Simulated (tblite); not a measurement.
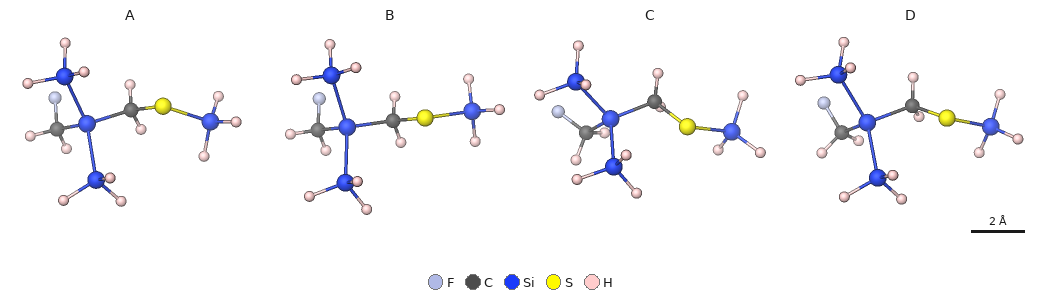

4 geometries from one relaxation of C2H13FSSi4, in shuffled order. A ball-and-stick model, seen at a tilt.

All numbers below come from GFN2-xTB geometry optimisation, gas phase (tblite). 

### Order the frames from highest to lowest energy.

C, D, A, B. They are steps 0, 89, 138, 247, at +0.817 eV, +0.088 eV, +0.019 eV relative to the last. An H atom moves most after the best rigid fit: 1.78 Å. By element the largest moves are H 1.78 Å, F 1.00 Å, Si 0.84 Å, C 0.80 Å, S 0.37 Å. Among the contacts that change: S–Si 3.275 → 3.935 Å, Si–Si 2.236 → 2.340 Å, C–Si 1.836 → 1.924 Å, C–Si 1.884 → 1.944 Å. Bond angles that change, for instance: Si–Si–Si 105.0° → 123.6°, C–Si–C 113.4° → 101.7°, S–Si–H 111.8° → 103.8°. Groups turn about C–Si by about 50°, C–Si by about 45°, C–S by about 35°. The energy falls by 0.817 eV in 247 geometry steps. Cost: 5.4 s on 1 thread of Arm Neoverse N1, with other jobs on the host.
